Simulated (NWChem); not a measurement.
# PH₄ (charge +1): GW calculation (part 1 of 3)

PH₄ (phosphonium), charge +1, SMILES [PH4+], computed with G0W0 (S12g)/def2-SVP, RKS, dispersion own D3(0) (NWChem 7.3.0).

The geometry comes from this level: GFN2-xTB.

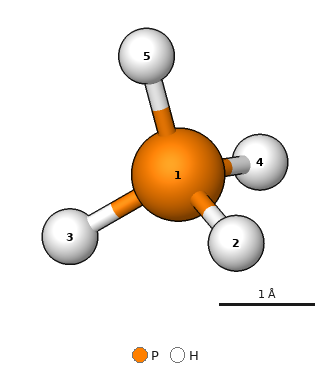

*The input geometry (ball-and-stick view, seen at a tilt; atoms are numbered from 1 in the order of the input).*

Bond lengths as drawn: H–P 1.38 Å.

The input
```
start h4p
title "H4P S12g"
memory total 2200 mb
charge 1

geometry units angstroms noautoz
load format xyz h4p.xyz
end

basis spherical bse
* library def2-SVP
end

basis "ri basis" spherical bse
* library cc-pVTZ-RIFIT
end

dft
xc s12g
grid coarse
convergence energy 1e-07
direct
end

gw
method cdgw
states alpha occ 3 vir 3
end

task dft gw
```

File h4p.xyz
```
5
H4P S12g
P     -0.000020     0.000000     0.000050
H      1.357460    -0.061330     0.210450
H     -0.617320    -1.016050     0.691010
H     -0.261860    -0.133750    -1.343340
H     -0.478250     1.211140     0.441830
```

Hardware: 1 thread of INTEL XEON PLATINUM @ 2.30GHz (Emerald Rapids), 24 GiB of memory available, shared host.

Command:
```bash
nwchem h4p.nw > h4p.out
```

Log
```
Northwest Computational Chemistry Package (NWChem) 7.3.0
             --------------------------------------------------------

           Job information
           ---------------

    nwchem branch   = 7.3.0
    use scalapack   = T
    input           = h4p.nw
    prefix          = h4p.
    data base       = ./h4p.db
    status          = startup
    nproc           =        1

           Memory information
           ------------------

    heap     =     72089598 doubles =      550.0 Mbytes
    stack    =     72089595 doubles =      550.0 Mbytes
    global   =    144179200 doubles =     1100.0 Mbytes (distinct from heap & stack)
    total    =    288358393 doubles =     2200.0 Mbytes
    verify   = yes
    hardfail = no

           Directory information
           ---------------------

  0 permanent = .
  0 scratch   = .

                                NWChem Input Module
                                -------------------

                                     H4P S12g
                                     --------

 Scaling coordinates for geometry "geometry" by  1.889725989
 (inverse scale =  0.529177249)

 C1  symmetry detected

                             Geometry "geometry" -> ""
                             -------------------------

 Output coordinates in angstroms (scale by  1.889725989 to convert to a.u.)

  No.       Tag          Charge          X              Y              Z
 ---- ---------------- ---------- -------------- -------------- --------------
    1 P                   15.0000     0.00000040    -0.00001431     0.00000141
    2 H                    1.0000     0.95436188     0.46653435     0.87310392
    3 H                    1.0000     0.54410292    -0.98503131    -0.79027485
    4 H                    1.0000    -0.43973060     1.03374263    -0.79317523
    5 H                    1.0000    -1.05874026    -0.51503102     0.71032499

      Atomic Mass
      -----------

      P                 30.973760
      H                  1.007825

 Effective nuclear repulsion energy (a.u.)      24.5037969181

            Nuclear Dipole moment (a.u.)
            ----------------------------
        X                 Y               Z
 ---------------- ---------------- ----------------
     0.0000000000    -0.0000000000     0.0000000000

            XYZ format geometry
            -------------------
     5
 geometry
 P                     0.00000040    -0.00001431     0.00000141
 H                     0.95436188     0.46653435     0.87310392
 H                     0.54410292    -0.98503131    -0.79027485
 H                    -0.43973060     1.03374263    -0.79317523
 H                    -1.05874026    -0.51503102     0.71032499

 ==============================================================================
                                internuclear distances
 ------------------------------------------------------------------------------
       center one      |      center two      | atomic units |  angstroms
 ------------------------------------------------------------------------------
    2 H                |   1 P                |     2.59848  |     1.37506
    3 H                |   1 P                |     2.59852  |     1.37508
    4 H                |   1 P                |     2.59873  |     1.37519
    5 H                |   1 P                |     2.59845  |     1.37504
 ------------------------------------------------------------------------------
                         number of included internuclear distances:          4
 ==============================================================================

 ==============================================================================
                                 internuclear angles
 ------------------------------------------------------------------------------
        center 1       |       center 2       |       center 3       |  degrees
 ------------------------------------------------------------------------------
    2 H                |   1 P                |   3 H                |   109.47
    2 H                |   1 P                |   4 H                |   109.46
    2 H                |   1 P                |   5 H                |   109.48
    3 H                |   1 P                |   4 H                |   109.48
    3 H                |   1 P                |   5 H                |   109.47
    4 H                |   1 P                |   5 H                |   109.47
 ------------------------------------------------------------------------------
                            number of included internuclear angles:          6
 ==============================================================================

 Summary of "ao basis" -> "" (spherical)
 ------------------------------------------------------------------------------
       Tag                 Description            Shells   Functions and Types
 ---------------- ------------------------------  ------  ---------------------
 *                          def2-SVP                  on all atoms

 Summary of "ri basis" -> "" (spherical)
 ------------------------------------------------------------------------------
       Tag                 Description            Shells   Functions and Types
 ---------------- ------------------------------  ------  ---------------------
 *                       cc-pVTZ-RIFIT                on all atoms

                                 NWChem GW Module
                                 ----------------

                                     H4P S12g

                                 NWChem DFT Module
                                 -----------------

                                     H4P S12g

                      Basis "ao basis" -> "ao basis" (spherical)
                      -----
  [basis functions not shown]

 Summary of "ao basis" -> "ao basis" (spherical)
 ------------------------------------------------------------------------------
       Tag                 Description            Shells   Functions and Types
 ---------------- ------------------------------  ------  ---------------------
 P                          def2-SVP                 8       18   4s3p1d
 H                          def2-SVP                 3        5   2s1p

 Summary of "ao basis" -> "ao basis" (spherical)
 ------------------------------------------------------------------------------
       Tag                 Description            Shells   Functions and Types
 ---------------- ------------------------------  ------  ---------------------
 P                          def2-SVP                 8       18   4s3p1d
 H                          def2-SVP                 3        5   2s1p

  Caching 1-el integrals

            General Information
            -------------------
          SCF calculation type: DFT
          Wavefunction type:  closed shell.
          No. of atoms     :     5
          No. of electrons :    18
           Alpha electrons :     9
            Beta electrons :     9
          Charge           :     1
          Spin multiplicity:     1
          Use of symmetry is: off; symmetry adaption is: off
          Maximum number of iterations:  50
          This is a Direct SCF calculation.
          AO basis - number of functions:    38
                     number of shells:    20
          Convergence on energy requested:  1.00D-07
          Convergence on density requested:  1.00D-05
          Convergence on gradient requested:  5.00D-04

              XC Information
              --------------
                         S12g Method XC Functional
                        Slater Exchange Functional  1.038 local
                S12g(GGA-part) Exchange Functional  1.000 non-local
            Perdew 1991 LDA Correlation Functional  1.000 local
           PerdewBurkeErnz. Correlation Functional  1.000 non-local

             Grid Information
             ----------------
          Grid used for XC integration:  coarse
          Radial quadrature: Mura-Knowles
          Angular quadrature: Lebedev.
          Tag              B.-S. Rad. Rad. Pts. Rad. Cut. Ang. Pts.
          ---              ---------- --------- --------- ---------
          P                   1.00       70           6.0       302
          H                   0.35       35           7.0       302
          Grid pruning is: on
          Number of quadrature shells:   210
          Spatial weights used:  Erf1

          Convergence Information
          -----------------------
          Convergence aids based upon iterative change in
          total energy or number of iterations.
          Levelshifting, if invoked, occurs when the
          HOMO/LUMO gap drops below (HL_TOL):  1.00D-02
          DIIS, if invoked, will attempt to extrapolate
          using up to (NFOCK): 10 stored Fock matrices.

                    Damping( 0%)  Levelshifting(0.5)       DIIS
                  --------------- ------------------- ---------------
          dE  on:    start            ASAP                start
          dE off:    2 iters         50 iters            50 iters

      Screening Tolerance Information
      -------------------------------
          Density screening/tol_rho:  1.00D-10
          AO Gaussian exp screening on grid/accAOfunc:  16
          CD Gaussian exp screening on grid/accCDfunc:  20
          XC Gaussian exp screening on grid/accXCfunc:  20
          Schwarz screening/accCoul:  1.00D-08

      Dispersion Parameters
      ---------------------

             DFT-D3 Model
          s6 scale factor  :        1.000000000000
          s8 scale factor  :        0.844325150000
          sr6 scale factor :        1.177559540000
          sr8 scale factor :        1.000000000000
              vdW contrib  :       -0.000455023534

      Superposition of Atomic Density Guess
      -------------------------------------

 Sum of atomic energies:        -342.53477635

 Renormalizing density from      19.00 to     18

      Non-variational initial energy
      ------------------------------

 Total energy =    -331.342438
 1-e energy   =    -494.001929
 2-e energy   =     138.155694
 HOMO         =      -0.939961
 LUMO         =      -0.239869

   Time after variat. SCF:      0.1
   Time prior to 1st pass:      0.1

 Grid_pts file          = ./h4p.gridpts.0
 Record size in doubles =  12289        No. of grid_pts per rec  =   3070
 Max. records in memory =     24        Max. recs in file   = *********

           Memory utilization after 1st SCF pass:
           Heap Space remaining (MW):       38.24            38238158
          Stack Space remaining (MW):       72.09            72089220

   convergence    iter        energy       DeltaE   RMS-Dens  Diis-err    time
 ---------------- ----- ----------------- --------- --------- ---------  ------
 d= 0,ls=0.0,diis     1   -343.2154162812 -3.68D+02  4.03D-02  1.32D+00     0.2
 d= 0,ls=0.0,diis     2   -343.2519152138 -3.65D-02  2.02D-02  5.14D-01     0.3
 d= 0,ls=0.0,diis     3   -343.3209965447 -6.91D-02  3.47D-03  1.79D-02     0.4
 d= 0,ls=0.0,diis     4   -343.3240497537 -3.05D-03  3.46D-05  1.69D-06     0.4
 d= 0,ls=0.0,diis     5   -343.3240500206 -2.67D-07  5.69D-06  3.44D-08     0.5
 d= 0,ls=0.0,diis     6   -343.3240500255 -4.96D-09  5.27D-07  3.65D-10     0.6

         Total DFT energy =     -343.324050025550
      One electron energy =     -516.826330411653
           Coulomb energy =      173.446589605149
    Exchange-Corr. energy =      -24.447651113640
 Nuclear repulsion energy =       24.503796918128

    Dispersion correction =       -0.000455023534

 Numeric. integr. density =       17.999948199859

     Total iterative time =      0.5s

                       DFT Final Molecular Orbital Analysis
                       ------------------------------------

 Vector    1  Occ=2.000000D+00  E=-7.659390D+01
              MO Center=  4.0D-07, -1.4D-05,  1.4D-06, r^2= 4.1D-03
   Bfn.  Coefficient  Atom+Function         Bfn.  Coefficient  Atom+Function
  ----- ------------  ---------------      ----- ------------  ---------------
     1      0.994522  1 P  s

 Vector    2  Occ=2.000000D+00  E=-6.665967D+00
              MO Center=  4.4D-07, -1.4D-05,  1.4D-06, r^2= 9.0D-02
   Bfn.  Coefficient  Atom+Function         Bfn.  Coefficient  Atom+Function
  ----- ------------  ---------------      ----- ------------  ---------------
     2      1.019794  1 P  s                  1      0.300196  1 P  s
     3     -0.055572  1 P  s                  4      0.042615  1 P  s

 Vector    3  Occ=2.000000D+00  E=-4.860318D+00
              MO Center= -3.1D-05, -1.9D-05,  7.6D-05, r^2= 8.3D-02
   Bfn.  Coefficient  Atom+Function         Bfn.  Coefficient  Atom+Function
  ----- ------------  ---------------      ----- ------------  ---------------
     6      0.717632  1 P  py                 5      0.668314  1 P  px
     7     -0.057406  1 P  pz                 9      0.038416  1 P  py
     8      0.035777  1 P  px

 Vector    4  Occ=2.000000D+00  E=-4.860317D+00
              MO Center=  2.8D-05, -3.2D-05,  1.4D-06, r^2= 8.3D-02
   Bfn.  Coefficient  Atom+Function         Bfn.  Coefficient  Atom+Function
  ----- ------------  ---------------      ----- ------------  ---------------
     7      0.972883  1 P  pz                 6      0.125672  1 P  py
    10      0.052079  1 P  pz                 5     -0.051380  1 P  px

 Vector    5  Occ=2.000000D+00  E=-4.860306D+00
              MO Center=  4.1D-06,  8.1D-06, -7.3D-05, r^2= 8.3D-02
   Bfn.  Coefficient  Atom+Function         Bfn.  Coefficient  Atom+Function
  ----- ------------  ---------------      ----- ------------  ---------------
     5      0.718088  1 P  px                 6     -0.658897  1 P  py
     7      0.123036  1 P  pz                 8      0.038440  1 P  px
     9     -0.035271  1 P  py

 Vector    6  Occ=2.000000D+00  E=-9.143578D-01
              MO Center=  8.3D-06, -4.8D-05,  4.7D-05, r^2= 1.3D+00
   Bfn.  Coefficient  Atom+Function         Bfn.  Coefficient  Atom+Function
  ----- ------------  ---------------      ----- ------------  ---------------
     3      0.698053  1 P  s                  2      0.447956  1 P  s
     4      0.161431  1 P  s                 19      0.146684  2 H  s
    24      0.146682  3 H  s                 29      0.146640  4 H  s
    34      0.146695  5 H  s                  1      0.072237  1 P  s

 Vector    7  Occ=2.000000D+00  E=-6.613659D-01
              MO Center=  1.1D-01, -4.0D-02, -3.9D-02, r^2= 1.8D+00
   Bfn.  Coefficient  Atom+Function         Bfn.  Coefficient  Atom+Function
  ----- ------------  ---------------      ----- ------------  ---------------
     9      0.348238  1 P  py                24     -0.275453  3 H  s
    12      0.270904  1 P  py                19      0.251169  2 H  s
    29      0.214528  4 H  s                  6     -0.196130  1 P  py
    34     -0.190212  5 H  s                  8      0.096805  1 P  px
    11      0.075308  1 P  px                10      0.064770  1 P  pz

 Vector    8  Occ=2.000000D+00  E=-6.613566D-01
              MO Center= -1.1D-01, -2.4D-01,  6.0D-02, r^2= 1.8D+00
   Bfn.  Coefficient  Atom+Function         Bfn.  Coefficient  Atom+Function
  ----- ------------  ---------------      ----- ------------  ---------------
     8      0.345966  1 P  px                34     -0.317124  5 H  s
    24      0.274653  3 H  s                 11      0.269122  1 P  px
     5     -0.194848  1 P  px                19      0.169996  2 H  s
    29     -0.127531  4 H  s                 10     -0.094781  1 P  pz
     9     -0.078560  1 P  py                13     -0.073727  1 P  pz

 Vector    9  Occ=2.000000D+00  E=-6.613182D-01
              MO Center=  5.1D-03,  2.8D-01, -2.1D-02, r^2= 1.7D+00
   Bfn.  Coefficient  Atom+Function         Bfn.  Coefficient  Atom+Function
  ----- ------------  ---------------      ----- ------------  ---------------
    10      0.348799  1 P  pz                29     -0.321842  4 H  s
    13      0.271349  1 P  pz                19      0.271831  2 H  s
     7     -0.196441  1 P  pz                34      0.170665  5 H  s
    24     -0.120669  3 H  s                  9     -0.086021  1 P  py
     8      0.076042  1 P  px                30     -0.069019  4 H  s
```

Run time: the NWChem run behind this (5 atoms in its input) took 1.5 s (wall time) on one thread of Intel Xeon Platinum 8581C (Emerald Rapids). The machine was shared with other jobs, which can slow a run.
